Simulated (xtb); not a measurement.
## Frequency calculation of GeH3O3

The run: frequency calculation of GeH3O3, multiplicity 2. Method and program: GFN2-xTB (xtb 6.7.1).

The geometry was optimised with GFN2-xTB.

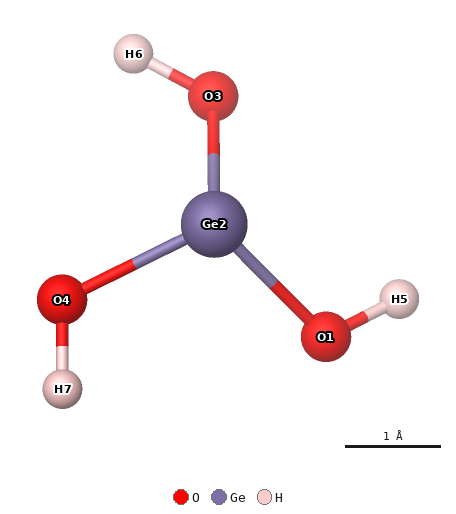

The structure as given in the input (ball-and-stick view, seen at a tilt; atoms are numbered from 1 in the order of the input). Sticks mark near contacts. Bond lengths as drawn: Ge–O 1.80 Å and H–O 0.96 Å.

Input file (struc.tmol):
```
$coord
     -2.515603417102      1.601429507053     -0.790869280417  o
      0.793609383298      0.901191491573     -0.448243036761  ge
      1.177148197552      0.210685565635      2.858513119676  o
      1.190357383163     -2.100903019053     -1.993736650525  o
     -3.218392562850      2.550695631236      0.574854687111  h
      2.466810688564     -1.000477702161      3.218808302598  h
      0.221532593590     -2.290933878145     -3.505498652965  h
$end
```

File xtb.inp:
```
$symmetry
   desy=0.01
$end
```

Run as:
```bash
xtb struc.tmol --hess --input xtb.inp -u 1 --gfn 2 --parallel 1 > struc.out
```

Log:
```
* xtb version 6.7.1
   ID    Z sym.   atoms
    1    8 o      1, 3, 4
    2   32 ge     2
    3    1 h      5-7

           -------------------------------------------------
          |                Calculation Setup                |
           -------------------------------------------------

          program call               : xtb struc.tmol --hess --input xtb.inp -u 1 --gfn 2 --parallel 1
          coordinate file            : struc.tmol
          omp threads                :                     1

           -------------------------------------------------
          |                 G F N 2 - x T B                 |
           -------------------------------------------------

      * Hamiltonian:
        H0-scaling (s, p, d)           1.850000    2.230000    2.230000
        zeta-weighting                 0.500000
      * Dispersion:
        s8                             2.700000
        a1                             0.520000
        a2                             5.000000
        s9                             5.000000
      * Repulsion:
        kExp                           1.500000    1.000000
        rExp                           1.000000
      * Coulomb:
        alpha                          2.000000
        third order                    shell-resolved
        anisotropic                    true
        a3                             3.000000
        a5                             4.000000
        cn-shift                       1.200000
        cn-exp                         4.000000
        max-rad                        5.000000

          ...................................................
          :                      SETUP                      :
          :.................................................:
          :  # basis functions                  25          :
          :  # atomic orbitals                  24          :
          :  # shells                           12          :
          :  # electrons                        25          :
          :  max. iterations                   250          :
          :  Hamiltonian                  GFN2-xTB          :
          :  restarted?                      false          :
          :  GBSA solvation                  false          :
          :  PC potential                    false          :
          :  electronic temp.          300.0000000     K    :
          :  accuracy                    1.0000000          :
          :  -> integral cutoff          0.2500000E+02      :
          :  -> integral neglect         0.1000000E-07      :
          :  -> SCF convergence          0.1000000E-05 Eh   :
          :  -> wf. convergence          0.1000000E-03 e    :
          :  Broyden damping             0.4000000          :
          :  net charge                          0          :
          :  unpaired electrons                  1          :
          ...................................................

 iter      E             dE          RMSdq      gap      omega  full diag
   1    -14.7970859 -0.147971E+02  0.787E+00    6.15       0.0  T
   2    -14.9421304 -0.145045E+00  0.105E+01    7.93       1.0  T
   3    -15.6505802 -0.708450E+00  0.497E+00    8.14       1.0  T
   4    -15.7555169 -0.104937E+00  0.149E+00    7.62       1.0  T
   5    -15.7648771 -0.936023E-02  0.325E-01    7.82       1.0  T
   6    -15.7649638 -0.866428E-04  0.809E-02    7.81       1.0  T
   7    -15.7649835 -0.197094E-04  0.250E-02    7.82       1.5  T
   8    -15.7649842 -0.655975E-06  0.253E-03    7.83      14.9  T
   9    -15.7649841  0.270470E-07  0.180E-03    7.83      21.0  T
  10    -15.7649842 -0.281867E-07  0.158E-04    7.83     239.8  T
  11    -15.7649842  0.104185E-09  0.154E-04    7.83     244.8  T

   *** convergence criteria satisfied after 11 iterations ***

         #    Occupation            Energy/Eh            Energy/eV
      -------------------------------------------------------------
         1        2.0000           -0.7003215             -19.0567
       ...           ...                  ...                  ...
         7        2.0000           -0.5222312             -14.2106
         8        2.0000           -0.4878656             -13.2755
         9        2.0000           -0.4839897             -13.1700
        10        2.0000           -0.4839889             -13.1700
        11        2.0000           -0.4608367             -12.5400
        12        2.0000           -0.4608355             -12.5400
        13        1.0000           -0.3703984             -10.0791 (HOMO)
        14                         -0.0828212              -2.2537 (LUMO)
        15                         -0.0828200              -2.2536
        16                         -0.0242828              -0.6608
        17                          0.0776024               2.1117
        18                          0.1141363               3.1058
       ...                                ...                  ...
        24                          0.7142884              19.4368
      -------------------------------------------------------------
                  HL-Gap            0.2875772 Eh            7.8254 eV
             Fermi-level           -0.3211134 Eh           -8.7379 eV

 SCC (total)                   0 d,  0 h,  0 min,  0.004 sec
 SCC setup                      ...        0 min,  0.000 sec (  1.993%)
 Dispersion                     ...        0 min,  0.000 sec (  0.855%)
 classical contributions        ...        0 min,  0.000 sec (  0.325%)
 integral evaluation            ...        0 min,  0.001 sec ( 16.971%)
 iterations                     ...        0 min,  0.002 sec ( 52.575%)
 molecular gradient             ...        0 min,  0.001 sec ( 24.485%)
 printout                       ...        0 min,  0.000 sec (  2.598%)

         :::::::::::::::::::::::::::::::::::::::::::::::::::::
         ::                     SUMMARY                     ::
         :::::::::::::::::::::::::::::::::::::::::::::::::::::
         :: total energy             -15.704605484209 Eh    ::
         :: gradient norm              0.000042447154 Eh/a0 ::
         :: HOMO-LUMO gap              7.825372585507 eV    ::
         ::.................................................::
         :: SCC energy               -15.764982798212 Eh    ::
         :: -> isotropic ES            0.053892148704 Eh    ::
         :: -> anisotropic ES         -0.004209387138 Eh    ::
         :: -> anisotropic XC         -0.000973400696 Eh    ::
         :: -> dispersion             -0.002961764354 Eh    ::
         :: repulsion energy           0.060377314003 Eh    ::
         :: add. restraining           0.000000000000 Eh    ::
         :: total charge               0.000000000000 e     ::
         :::::::::::::::::::::::::::::::::::::::::::::::::::::

           -------------------------------------------------
          |                Numerical Hessian                |
           -------------------------------------------------
step length          :   0.00500
SCC accuracy         :   0.30000
Hessian scale factor :   1.00000
frozen atoms in %    :   0.00000    0
RMS gradient         :   0.00004
estimated CPU  time      0.00 min

writing file <hessian>.

 projected vibrational frequencies (cm⁻¹)
eigval :       -0.00    -0.00    -0.00     0.00     0.00     0.00
eigval :      151.10   151.25   214.68   257.69   258.10   278.51
eigval :      473.29   473.30   484.58   715.93   748.15   748.28
eigval :     3648.97  3649.28  3654.02
           -------------------------------------------------
          |                Property Printout                |
           -------------------------------------------------

    * Orbital Energies and Occupations

         #    Occupation            Energy/Eh            Energy/eV
      -------------------------------------------------------------
         1        2.0000           -0.7003223             -19.0567
         2        2.0000           -0.6779844             -18.4489
         3        2.0000           -0.6779828             -18.4488
         4        2.0000           -0.6353219             -17.2880
         5        2.0000           -0.5652710             -15.3818
         6        2.0000           -0.5652701             -15.3818
         7        2.0000           -0.5222309             -14.2106
         8        2.0000           -0.4878653             -13.2755
         9        2.0000           -0.4839893             -13.1700
        10        2.0000           -0.4839886             -13.1700
        11        2.0000           -0.4608361             -12.5400
        12        2.0000           -0.4608349             -12.5400
        13        1.0000           -0.3703990             -10.0791 (HOMO)
        14                         -0.0828226              -2.2537 (LUMO)
        15                         -0.0828213              -2.2537
        16                         -0.0242835              -0.6608
        17                          0.0776010               2.1116
        18                          0.1141354               3.1058
        19                          0.1141561               3.1063
        20                          0.2194745               5.9722
        21                          0.2194950               5.9728
        22                          0.2931005               7.9757
        23                          0.7142731              19.4364
        24                          0.7142868              19.4367
      -------------------------------------------------------------
                  HL-Gap            0.2875764 Eh            7.8254 eV
             Fermi-level           -0.3211139 Eh           -8.7380 eV

     #   Z          covCN         q      C6AA      α(0)
     1   8 o        1.582    -0.460    22.104     6.344
     2  32 ge       2.339     0.415   225.345    30.248
     3   8 o        1.582    -0.460    22.104     6.344
     4   8 o        1.582    -0.460    22.104     6.344
     5   1 h        0.809     0.322     0.657     1.273
     6   1 h        0.809     0.322     0.657     1.273
     7   1 h        0.809     0.322     0.657     1.273

 Mol. C6AA /au·bohr⁶  :        961.989339
 Mol. C8AA /au·bohr⁸  :      45221.987221
 Mol. α(0) /au        :         53.100464

Wiberg/Mayer (AO) data.
largest (>0.10) Wiberg bond orders for each atom

 ---------------------------------------------------------------------------
     #   Z sym  total        # sym  WBO       # sym  WBO       # sym  WBO
 ---------------------------------------------------------------------------
     1   8 o    2.176 --     2 ge   1.128     5 h    0.873
     2  32 ge   3.438 --     4 o    1.128     1 o    1.128     3 o    1.128
     3   8 o    2.176 --     2 ge   1.128     6 h    0.873
     4   8 o    2.176 --     2 ge   1.128     7 h    0.873
     5   1 h    0.896 --     1 o    0.873
     6   1 h    0.896 --     3 o    0.873
     7   1 h    0.896 --     4 o    0.873
 ---------------------------------------------------------------------------

Topologies differ in total number of bonds
Writing topology from bond orders to xtbtopo.mol

molecular dipole:
                 x           y           z       tot (Debye)
 q only:        0.227       0.268      -0.127
   full:        0.261       0.309      -0.146       1.093
molecular quadrupole (traceless):
                xx          xy          yy          xz          yz          zz
 q only:       -0.039      -0.621      -0.275       0.287       0.348       0.314
  q+dip:       -0.040      -0.658      -0.293       0.304       0.368       0.334
   full:       -0.060      -0.900      -0.394       0.418       0.504       0.454

           -------------------------------------------------
          |               Frequency Printout                |
           -------------------------------------------------
 projected vibrational frequencies (cm⁻¹)
eigval :       -0.00    -0.00    -0.00     0.00     0.00     0.00
eigval :      151.10   151.25   214.68   257.69   258.10   278.51
eigval :      473.29   473.30   484.58   715.93   748.15   748.28
Molecule has the following symmetry elements: (C3)
It seems to be the C3 point group
eigval :     3648.97  3649.28  3654.02
 reduced masses (amu)
   1: 15.76   2: 47.14   3: 44.88   4: 47.64   5: 24.92   6: 18.74   7: 14.76   8: 14.78
   9: 24.80  10:  6.93  11:  6.89  12:  8.46  13: 28.42  14: 28.42  15: 23.17  16:  1.96
  17:  3.81  18:  3.81  19:  1.89  20:  1.89  21:  1.89
 IR intensities (km·mol⁻¹)
   1:  0.20   2:  0.01   3:  0.22   4:  0.12   5:  0.28   6:  0.31   7: 27.86   8: 27.76
   9: 12.26  10: 29.78  11: 29.85  12:341.66  13:161.72  14:161.72  15: 80.18  16: 78.76
  17:171.17  18:171.21  19: 64.89  20: 64.79  21:  0.25
 Raman intensities (Ä⁴*amu⁻¹)
   1:  0.00   2:  0.00   3:  0.00   4:  0.00   5:  0.00   6:  0.00   7:  0.00   8:  0.00
   9:  0.00  10:  0.00  11:  0.00  12:  0.00  13:  0.00  14:  0.00  15:  0.00  16:  0.00
  17:  0.00  18:  0.00  19:  0.00  20:  0.00  21:  0.00
 output can be read by thermo (or use thermo option).
 writing <g98.out> molden fake output.
 recommended (thermochemical) frequency scaling factor: 1.0
           -------------------------------------------------
          |             Thermodynamic Functions             |
           -------------------------------------------------

c3  symmetry found (for desy threshold:  0.10E-01) used in thermo

          ...................................................
          :                      SETUP                      :
          :.................................................:
          :  # frequencies                          15      :
          :  # imaginary freq.                       0      :
          :  linear?                             false      :
          :  only rotor calc.                    false      :
          :  symmetry                               c3      :
          :  rotational number                       3      :
          :  scaling factor                  1.0000000      :
          :  rotor cutoff                   50.0000000 cm⁻¹ :
          :  imag. cutoff                  -20.0000000 cm⁻¹ :
          :.................................................:

    mode    ω/cm⁻¹     T·S(HO)/kcal·mol⁻¹    T·S(FR)/kcal·mol⁻¹   T·S(vib)
   ------------------------------------------------------------------------
       1    151.10    -0.79259 ( 98.82%)    -0.72863 (  1.18%)    -0.79184
       2    151.25    -0.79202 ( 98.82%)    -0.72833 (  1.18%)    -0.79127
       3    214.68    -0.59736 ( 99.71%)    -0.62468 (  0.29%)    -0.59744
       4    257.69    -0.50011 ( 99.86%)    -0.57061 (  0.14%)    -0.50021
       5    258.10    -0.49928 ( 99.86%)    -0.57014 (  0.14%)    -0.49938
       6    278.51    -0.45999 ( 99.90%)    -0.54761 (  0.10%)    -0.46008
   ------------------------------------------------------------------------

   temp. (K)  partition function   enthalpy   heat capacity  entropy
                                   cal/mol     cal/K/mol   cal/K/mol   J/K/mol
 298.15  VIB   23.1                 2660.871     16.989     15.160
         ROT  0.271E+05              888.752      2.981     23.263
         INT  0.625E+06             3549.623     19.970     38.423
         TR   0.133E+28             1481.254      4.968     40.332
         TOT                        5030.8772    24.9377    78.7555   329.5132

       T/K    H(0)-H(T)+PV         H(T)/Eh          T*S/Eh         G(T)/Eh
   ------------------------------------------------------------------------
    298.15    0.801721E-02    0.442563E-01    0.374193E-01    0.683698E-02
   ------------------------------------------------------------------------

         :::::::::::::::::::::::::::::::::::::::::::::::::::::
         ::                  THERMODYNAMIC                  ::
         :::::::::::::::::::::::::::::::::::::::::::::::::::::
         :: total free energy         -15.697768505526 Eh   ::
         ::.................................................::
         :: total energy              -15.704605484382 Eh   ::
         :: zero point energy           0.036239065221 Eh   ::
         :: G(RRHO) w/o ZPVE           -0.029402086365 Eh   ::
         :: G(RRHO) contrib.            0.006836978856 Eh   ::
         :::::::::::::::::::::::::::::::::::::::::::::::::::::

           -------------------------------------------------
          | TOTAL ENERGY              -15.704605484382 Eh   |
          | TOTAL ENTHALPY            -15.660349206096 Eh   |
          | TOTAL FREE ENERGY         -15.697768505526 Eh   |
          | GRADIENT NORM               0.000042059940 Eh/α |
          | HOMO-LUMO GAP               7.825352418010 eV   |
           -------------------------------------------------

------------------------------------------------------------------------
------------------------------------------------------------------------
 total:
 *  cpu-time:     0 d,  0 h,  0 min,  0.121 sec
 * ratio c/w:     0.990 speedup
 SCF:
 *  cpu-time:     0 d,  0 h,  0 min,  0.004 sec
 * ratio c/w:     0.983 speedup
 analytical hessian:
 *  cpu-time:     0 d,  0 h,  0 min,  0.105 sec
 * ratio c/w:     0.991 speedup
```

File vibspectrum:
```
$vibrational spectrum
#  mode     symmetry     wave number   IR intensity    selection rules
#                         cm**(-1)      (km*mol⁻¹)        IR
     1                      -0.00         0.00000          -
     2                      -0.00         0.00000          -
     3                      -0.00         0.00000          -
     4                       0.00         0.00000          -
     5                       0.00         0.00000          -
     6                       0.00         0.00000          -
     7        a            151.10        27.86029         YES
     8        a            151.25        27.75885         YES
     9        a            214.68        12.25938         YES
    10        a            257.69        29.77623         YES
    11        a            258.10        29.85305         YES
    12        a            278.51       341.65556         YES
    13        a            473.29       161.71549         YES
    14        a            473.30       161.72473         YES
    15        a            484.58        80.18084         YES
    16        a            715.93        78.75502         YES
    17        a            748.15       171.17187         YES
    18        a            748.28       171.20923         YES
    19        a           3648.97        64.89170         YES
    20        a           3649.28        64.78732         YES
    21        a           3654.02         0.25377         YES
$end
```

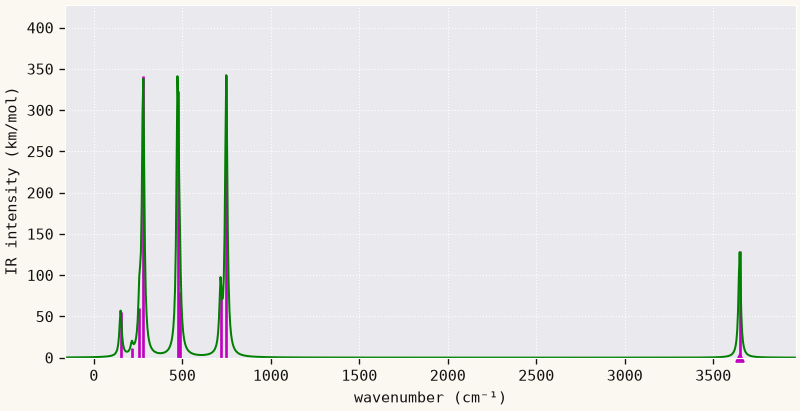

Harmonic infrared spectrum, unscaled: sticks (degenerate modes added up, dark ones marked on the axis) with a Lorentzian envelope of 16 cm⁻¹ full width, scaled to the tallest stick. 15 modes from 151 to 3654 cm⁻¹, none imaginary. The strongest line is at 748 cm⁻¹ (342 km/mol). All modes, in cm⁻¹ (km/mol): 151 (28), 151 (28), 215 (12.3), 258 (30), 258 (30), 279 (342), 473 (162), 473 (162), 485 (80), 716 (79), 748 (171), 748 (171), 3649 (65), 3649 (65), 3654 (0.3).

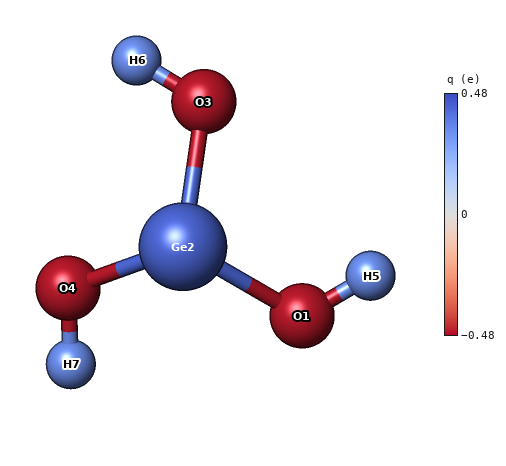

Mulliken charges, as the colour of each atom (ball-and-stick view, seen at a tilt; atoms are numbered from 1 in the order of the input). By element: O −0.46, Ge +0.41 and H +0.32 e.

Key numbers:

```json
{"quantity": "outcome", "value": "converged"}
{"quantity": "electrons treated", "value": "25"}
{"quantity": "total energy", "value": "−15.704605 hartree"}
{"quantity": "dispersion energy", "value": "−0.002962 hartree"}
{"quantity": "basis functions", "value": "25"}
{"quantity": "zero-point energy", "value": "0.036239 hartree"}
{"quantity": "dipole moment", "value": "1.09 D"}
{"quantity": "wavenumbers, lowest and highest", "value": "151 and 3654 cm⁻¹"}
{"quantity": "hardware", "value": "1 thread of Intel Xeon @ 2.70GHz, 189 GiB of memory available, shared host"}
{"quantity": "peak memory", "value": "0.072 GiB"}
```

Notes:

Settings chosen away from the usual ones: method = gfn2-xtb; task = frequencies; x = {"symmetry_threshold": 0.01}; geo = {"prev": "A"}. The record of the run, not the program, notes: no spin polarisation: high-spin states lie too high.
